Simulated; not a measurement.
# Electron bands of Sc2C(OH)2 MXene monolayer

Sc2C(OH)2 MXene monolayer; a = 3.277 Å in the plane. The bands below were calculated with the PBE functional (a plane-wave cutoff of 420 eV and 18 × 18 × 1 k-points). Zero is the top of the valence band.

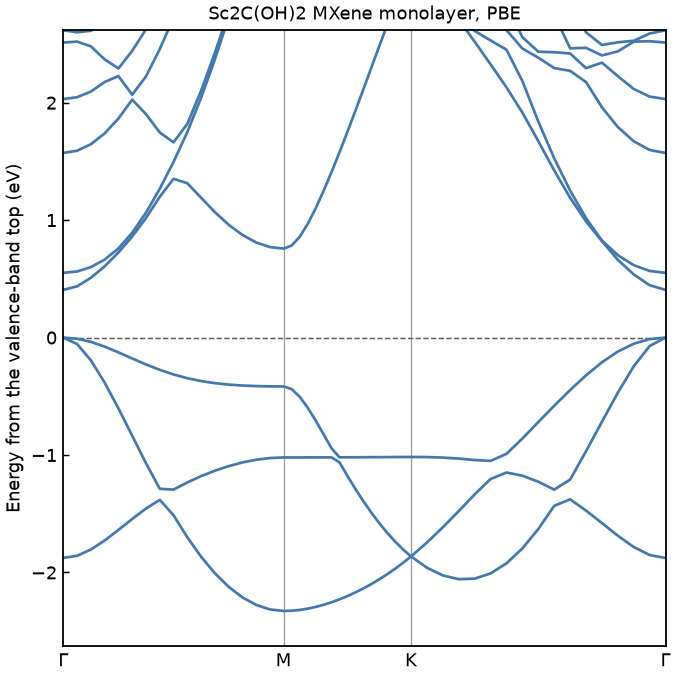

Both band edges lie at Γ on this path. The smallest gap on the path, 0.41 eV, is a vertical one to within 0.01 eV. The top valence bands (3 of them) reach down to −2.3 eV. PBE as a rule gives too small a gap, so the measured one is probably larger.

| point | highest filled (eV) | lowest empty (eV) | difference (eV) |
| --- | --- | --- | --- |
| Γ | 0.00 | 0.41 | 0.41 |
| M | −0.42 | 0.76 | 1.17 |
| K | −1.02 | 3.02 | 4.04 |

Some of these levels lie outside the frame of the plot.

Measured cost: 21 s on 2 threads of AMD EPYC 7R43 (Zen 3), shared host (SCF, bands and DOS, PBE-D3(BJ), Sc2H2CO2, 7 atoms, k-mesh 18×18×1, cutoff 420 eV).
